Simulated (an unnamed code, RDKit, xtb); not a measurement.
**Isomers of C4H9BF2, a sample narrowed down**

A sample of isomers of C4H9BF2 is drawn. Aim: find which of them has the lowest free energy at 298.15 K, then its properties. The sample is small against all isomers, and the most stable one of this formula need not be in it.

The funnel: GFN2-xTB relaxations, single points with a density functional, relaxations at B3LYP/def2-SVP, harmonic vibrations (at GFN2-xTB), and a last energy at a higher level. All values are calculated.

## (1) Drawing up candidates

Isomers were taken from a list of plausible structures; this is a sample, not all of them. That gives 8 candidates.

| label | SMILES | spin |
| --- | --- | --- |
| c417 | CC[C@H](C)B(F)F | singlet |
| c492 | CCBCC(F)F | singlet |
| c534 | BC[C@H](F)CCF | singlet |
| c781 | CCB(F)CCF | singlet |
| c806 | CC(C)(C)B(F)F | singlet |
| c976 | CCCCB(F)F | singlet |
| c992 | CB[C@H](C)C(F)F | singlet |
| c997 | B[C@H](CC)C(F)F | singlet |

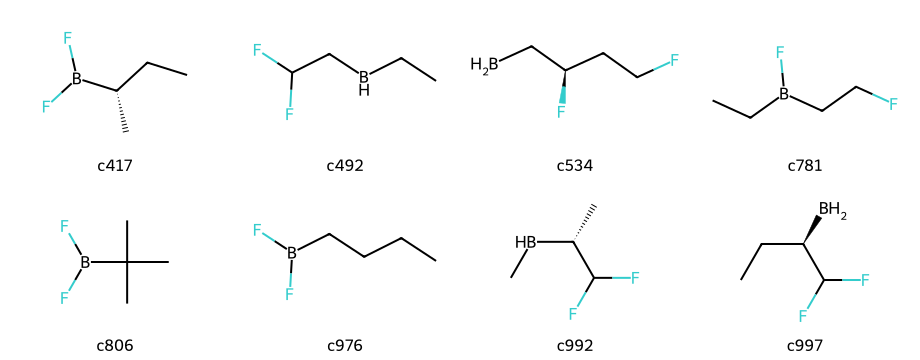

Structural formulas of the candidates.

Candidates are built by distance geometry, with a force field where one applies, in up to four conformers (letters a to d).

## (2) First filter: tight binding

All 29 starts are relaxed the same way. One of them, c997d (taken from a list of plausible isomers, embedded by distance geometry and UFF), in full:

start.xyz reads:

```xyz
16
c997d
C     -0.876522    -2.180076    -0.811117
C     -0.146876    -0.787919    -0.647551
C      1.150086    -0.704429    -1.487382
C     -0.010960    -3.367244    -0.511808
B     -1.555676    -2.271772    -2.279484
F     -0.816616    -4.512560    -0.490885
F      0.580424    -3.254203     0.726901
H     -1.479473    -1.423175    -3.130339
H     -2.252149    -3.219614    -2.557318
H     -1.719161    -2.150334    -0.061610
H     -0.834974     0.006473    -0.913678
H      0.117399    -0.687001     0.442965
H      1.531470     0.349600    -1.342928
H      0.900589    -0.840822    -2.551877
H      1.896913    -1.417882    -1.151415
H      0.769037    -3.477241    -1.285032
```

Launch:

```console
xtb start.xyz --gfn 2 --opt
```

Log, shortened:

```text
* xtb version 6.7.1
[...]
          :  # basis functions                  37          :
[...]
          :  # electrons                        42          :
[...]
          :  Hamiltonian                  GFN2-xTB          :
[...]
          :  net charge                          0          :
          :  unpaired electrons                  0          :
[...]
   *** convergence criteria satisfied after 11 iterations ***
[...]
   *** GEOMETRY OPTIMIZATION CONVERGED AFTER 22 ITERATIONS ***
[...]
   *** convergence criteria satisfied after 3 iterations ***
[...]
         ::                     SUMMARY                     ::
         :::::::::::::::::::::::::::::::::::::::::::::::::::::
         :: total energy             -23.846353231072 Eh    ::
         :: gradient norm              0.000412424371 Eh/a0 ::
         :: HOMO-LUMO gap              4.162448114417 eV    ::
         ::.................................................::
         :: SCC energy               -24.056391765083 Eh    ::
         :: -> isotropic ES            0.046995412180 Eh    ::
         :: -> anisotropic ES          0.003470382540 Eh    ::
         :: -> anisotropic XC         -0.005739298774 Eh    ::
         :: -> dispersion             -0.009148640259 Eh    ::
         :: repulsion energy           0.210038534011 Eh    ::
         :: add. restraining           0.000000000000 Eh    ::
         :: total charge               0.000000000000 e     ::
         :::::::::::::::::::::::::::::::::::::::::::::::::::::
[...]
        21        2.0000           -0.4323502             -11.7648 (HOMO)
        22                         -0.2793830              -7.6024 (LUMO)
[...]
     #   Z          covCN         q      C6AA      α(0)
     1   6          3.775    -0.115    22.728     6.793
     2   6          3.801    -0.058    21.621     6.620
     3   6          3.751    -0.109    22.645     6.786
     4   6          3.469     0.301    17.757     6.325
     5   5          2.781     0.248    17.620     7.018
     6   9          0.787    -0.236    11.615     4.026
     7   9          0.786    -0.238    11.633     4.029
     8   1          0.940    -0.071     4.645     3.369
     9   1          0.940    -0.069     4.579     3.346
    10   1          0.923     0.080     1.977     2.199
    11   1          0.924     0.047     2.360     2.402
    12   1          0.924     0.050     2.321     2.382
    13   1          0.925     0.046     2.371     2.408
    14   1          0.925     0.036     2.497     2.471
[...]
     #   Z sym  total        # sym  WBO       # sym  WBO       # sym  WBO
 ---------------------------------------------------------------------------
     1   6      3.960 --     5      1.029     2      0.977     4      0.976
                            10      0.920
     2   6      3.994 --     3      1.020    11      0.978     1      0.977
                            12      0.976
     3   6      3.996 --     2      1.020    15      0.986    13      0.986
                            14      0.984
     4   6      3.837 --     1      0.976    16      0.951     6      0.942
                             7      0.937
     5   5      3.107 --     1      1.029     9      0.985     8      0.983
     6   9      1.033 --     4      0.942
     7   9      1.031 --     4      0.937
     8   1      0.995 --     5      0.983
     9   1      0.995 --     5      0.985
[...]
molecular dipole:
                 x           y           z       tot (Debye)
 q only:        0.043       0.929      -0.720
   full:        0.152       0.937      -0.635       2.904
molecular quadrupole (traceless):
[...]
          | TOTAL ENERGY              -23.846353231072 Eh   |
          | GRADIENT NORM               0.000412424371 Eh/α |
          | HOMO-LUMO GAP               4.162448114417 eV   |
           -------------------------------------------------
[...]
```

## (3) What the search left

29 of the 29 relaxations converged; 3 ended on a minimum already found. 26 distinct structures remain, the lowest 22 here:

| label | start | SMILES after | spin | energy (kcal/mol) |
| --- | --- | --- | --- | --- |
| c976c | drawn | CCCCB(F)F | singlet | 0.0 |
| c976d | drawn | CCCCB(F)F | singlet | 0.5 |
| c976b | drawn | CCCCB(F)F | singlet | 0.5 |
| c806a | drawn | CC(C)(C)B(F)F | singlet | 0.8 |
| c417d | drawn | CC[C@H](C)B(F)F | singlet | 1.3 |
| c417c | drawn | CC[C@H](C)B(F)F | singlet | 1.8 |
| c417b | drawn | CC[C@H](C)B(F)F | singlet | 2.3 |
| c781a | drawn | CCB(F)CCF | singlet | 37.9 |
| c781c | drawn | CCB(F)CCF | singlet | 38.8 |
| c781d | drawn | CCB(F)CCF | singlet | 39.8 |
| c997d | drawn | B[C@H](CC)C(F)F | singlet | 67.8 |
| c992a | drawn | CB[C@H](C)C(F)F | singlet | 68.0 |
| c997b | drawn | B[C@H](CC)C(F)F | singlet | 68.5 |
| c997a | drawn | B[C@H](CC)C(F)F | singlet | 68.5 |
| c992d | drawn | CB[C@H](C)C(F)F | singlet | 68.6 |
| c992b | drawn | CB[C@H](C)C(F)F | singlet | 68.7 |
| c492d | drawn | CCBCC(F)F | singlet | 68.8 |
| c992c | drawn | CB[C@H](C)C(F)F | singlet | 68.9 |
| c997c | drawn | B[C@H](CC)C(F)F | singlet | 69.0 |
| c492b | drawn | CCBCC(F)F | singlet | 69.3 |
| c534c | drawn | BC[C@H](F)CCF | singlet | 69.4 |
| c534a | drawn | BC[C@H](F)CCF | singlet | 69.7 |

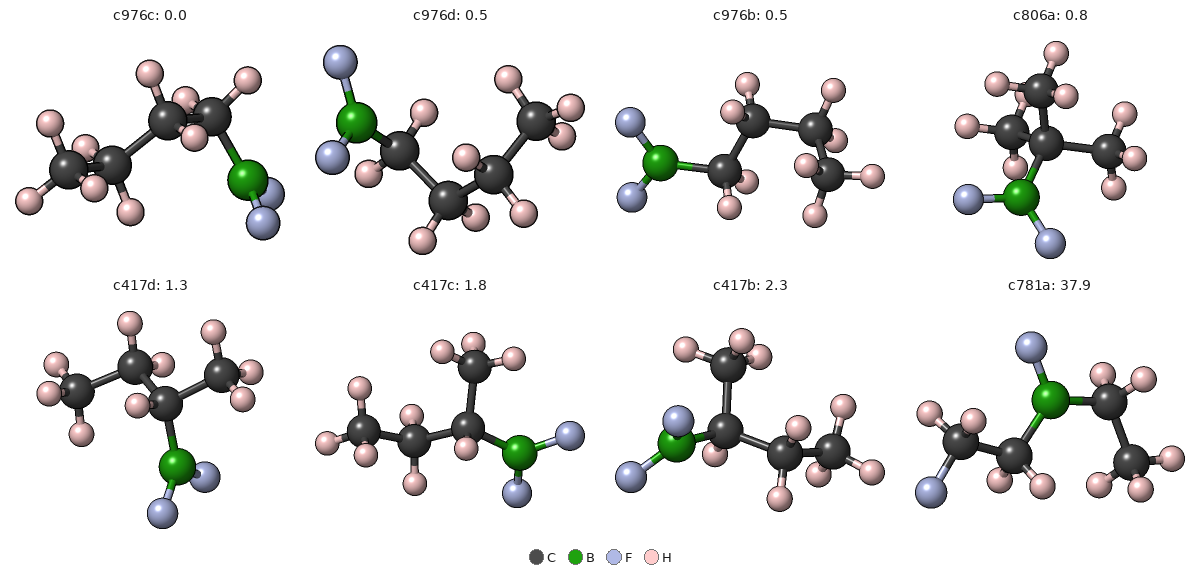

The 8 lowest minima that did not fall apart, with their GFN2-xTB energies in kcal/mol.

## (4) Screening with a density functional

A choice of the minima (the low ones first, few conformers of a pattern, up to a cap) and the lowest that fell apart get a single point at r2SCAN-D4/def2-SVP on the tight-binding geometry, and one at HF/STO-3G for comparison. The lowest singlets are also tried as triplets at the same geometry (label ending in t). Within 30 kcal/mol but not screened, among others: c976b, c417b. The first, c976c:

input.yaml reads:

```yaml
crystal:
  periodic: [false, false, false]
  atoms:
    - {symbol: C, position_ang: [-1.434616, -2.430786, -1.535097]}
    - {symbol: C, position_ang: [-0.459855, -1.393541, -0.991733]}
    - {symbol: C, position_ang: [-1.034744, -0.654137, 0.214474]}
    - {symbol: C, position_ang: [-0.045250, 0.379930, 0.770198]}
    - {symbol: B, position_ang: [1.267100, -0.236600, 1.394141]}
    - {symbol: F, position_ang: [1.323821, -1.430773, 1.949274]}
    - {symbol: F, position_ang: [2.409442, 0.421516, 1.448148]}
    - {symbol: H, position_ang: [-1.656798, -3.177763, -0.776665]}
    - {symbol: H, position_ang: [-1.013159, -2.935344, -2.400959]}
    - {symbol: H, position_ang: [-2.367628, -1.957720, -1.833747]}
    - {symbol: H, position_ang: [-0.221050, -0.672017, -1.776683]}
    - {symbol: H, position_ang: [0.470969, -1.884424, -0.698403]}
    - {symbol: H, position_ang: [-1.277428, -1.376304, 0.995975]}
    - {symbol: H, position_ang: [-1.959000, -0.151834, -0.078913]}
    - {symbol: H, position_ang: [0.208121, 1.100249, -0.010415]}
    - {symbol: H, position_ang: [-0.548170, 0.955156, 1.554552]}
basis:
  gaussian: {orbitals: def2-SVP}
magnetization: {spin_polarized: false}
hamiltonian: {xc: {name: r2SCAN}, dispersion: d4}
scf: {lower_state_search: "off"}
```

Launch:

```console
dft run input.yaml --threads 4 --pin off --max-ram 7830MiB --events-out events.jsonl --progress --plain --runs-dir runs
```

Log, shortened:

```text
Warning: RAYON_NUM_THREADS=4 ignored (pool sized by the plan → 4); use --threads N
Functional definition: r2SCAN
  name "r2SCAN"
[...]
1604 factors; their error is unknown
[...]
mean field -10395.45735680 eV, -382.0260115685 hartree, gradient 3.2e-6 eV, S^2 0.000000; 0 other end points of the search recorded, 0 dependent functions left out
reference -10395.45736827 eV, -382.0260119898 hartree; 28, 28 occupied and 115, 115 virtual orbitals, 1604 factors
Total energy: -10395.53877056 eV, -382.0290034687 hartree
Checks for a lower state left out: stability, starts, cluster_reference, orbital_swaps, neighbouring_geometries, increment
```

Wall time 1.8 s (4 threads of Arm Neoverse V1, shared host); peak memory 0.18 GiB.

Relative energies in kcal/mol, each column from its lowest structure that stays in one piece:

| label | SMILES | spin | GFN2-xTB | HF/STO-3G | r2SCAN-D4/def2-SVP |
| --- | --- | --- | --- | --- | --- |
| c976c | CCCCB(F)F | singlet | 0.0 | 0.0 | 0.0 |
| c976d | CCCCB(F)F | singlet | 0.5 | 1.0 | 0.7 |
| c806a | CC(C)(C)B(F)F | singlet | 0.8 | 2.5 | 1.1 |
| c417d | CC[C@H](C)B(F)F | singlet | 1.3 | 1.6 | 1.6 |
| c417c | CC[C@H](C)B(F)F | singlet | 1.8 | 2.1 | 1.9 |
| c806at | CC(C)(C)B(F)F | triplet | – | – | 156.0 |
| c976ct | CCCCB(F)F | triplet | – | – | 168.3 |

## (5) Third filter: density-functional geometries

3 candidates are relaxed at B3LYP/def2-SVP (chosen among the lowest in one piece, one conformer a pattern). The first, c976c:

Changes to input.yaml since step 4:

```diff
@@ -20,5 +20,9 @@
 basis:
-  gaussian: {orbitals: def2-SVP}
-magnetization: {spin_polarized: false}
-hamiltonian: {xc: {name: r2SCAN}, dispersion: d4}
-scf: {lower_state_search: "off"}
+  gaussian:
+    orbitals: def2-SVP
+hamiltonian:
+  xc: {name: B3LYP}
+scf:
+  lower_state_search: "off"
+relax:
+  f_tol: 0.006
```

Launch:

```console
dft run input.yaml --threads 4 --pin off --max-ram 7830MiB --events-out events.jsonl --progress --plain --runs-dir runs
```

Log, shortened:

```text
Warning: RAYON_NUM_THREADS=4 ignored (pool sized by the plan → 4); use --threads N
[...]
Functional definition: B3LYP
  name "B3LYP"
[...]
1606 factors; integrals over basis functions are off by at most 3.6e-4 eV
[...]
mean field -10401.22614144 eV, -382.2380104936 hartree, gradient 2.0e-6 eV, S^2 0.000000; 0 other end points of the search recorded, 0 dependent functions left out
[...]
reference -10401.22639767 eV, -382.2380199097 hartree; 28, 28 occupied and 115, 115 virtual orbitals, 1606 factors
relax step   1: F+E_penalty+E_count = -10401.22614144 eV  Δ(F+E_penalty+E_count) = +0.000e0 eV  max|allowed force component| = 7.117e-1 eV/Å  Δτ_max = 0.0000 Å  (16 SCF iters, accepted)
[...]
relax step   4: F+E_penalty+E_count = -10401.28984915 eV  Δ(F+E_penalty+E_count) = -9.135e-3 eV  max|allowed force component| = 1.257e-1 eV/Å  Δτ_max = 0.0271 Å  (20 SCF iters, accepted)
[...]
Atom 7 at    -1.732798    -3.201111    -0.800095 Å, force     0.000631     0.000538     0.000018 eV/Å
Atom 8 at    -1.040946    -2.979910    -2.423494 Å, force    -0.000650     0.000093     0.000480 eV/Å
Atom 9 at    -2.395222    -1.959761    -1.886638 Å, force     0.000541     0.000170     0.000634 eV/Å
Atom 10 at    -0.192781    -0.705469    -1.783626 Å, force    -0.000383     0.000025     0.000330 eV/Å
Atom 11 at     0.461713    -1.940562    -0.705861 Å, force    -0.000345     0.000394     0.000189 eV/Å
Atom 12 at    -1.283646    -1.373185     1.012124 Å, force     0.000112     0.000120    -0.000672 eV/Å
Atom 13 at    -1.953975    -0.150637    -0.067022 Å, force     0.000446    -0.000291    -0.000256 eV/Å
Atom 14 at     0.243413     1.130157     0.012089 Å, force    -0.000179    -0.001019    -0.000155 eV/Å
Atom 15 at    -0.505655     0.967456     1.585101 Å, force     0.000564     0.000912    -0.000392 eV/Å
Dipole moment:    -0.282365     0.097154    -0.139179 e Å
Checks for a lower state left out: stability, starts, cluster_reference, orbital_swaps, neighbouring_geometries, increment
```

It took 27 s on 4 threads of Arm Neoverse V1, shared host; peak memory 0.36 GiB.

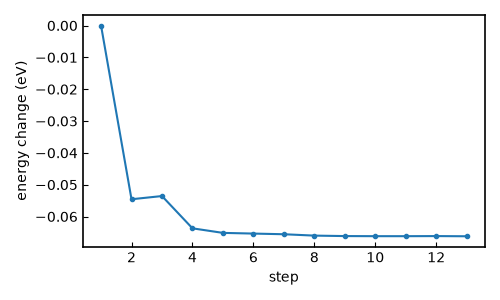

Energy along the run, all evaluated steps.

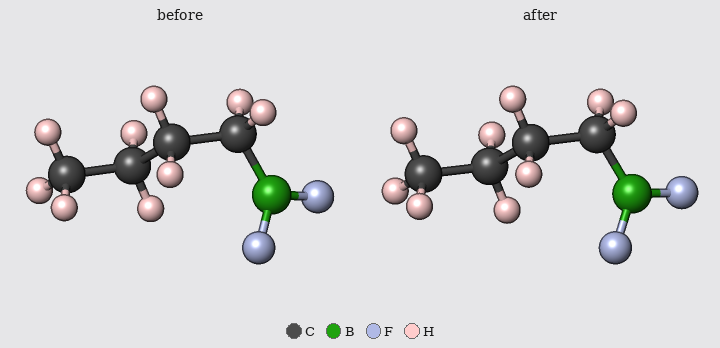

Before and after, at one scale.

After the run. Bond lengths: C1–C2 1.529 Å, C2–C3 1.533 Å, C3–C4 1.536 Å, C4–B5 1.566 Å, B5–F6 1.327 Å, B5–F7 1.327 Å, C1–H8 1.103 Å, C1–H9 1.102 Å, C1–H10 1.103 Å, C2–H11 1.106 Å, C2–H12 1.105 Å, C3–H13 1.104 Å, C3–H14 1.104 Å, C4–H15 1.105 Å, C4–H16 1.109 Å. Some angles: C1–C2–C3 113.5°, C2–C3–C4 113.5°, C3–C4–B5 116.1°, C4–B5–F6 122.4°, C4–B5–F7 121.8°, F6–B5–F7 115.7°, C1–C2–H11 109.5°, C1–C2–H12 109.3°, C3–C2–H11 109.1°, C3–C2–H12 109.1°.

(Part 1 of 2 ends here.)
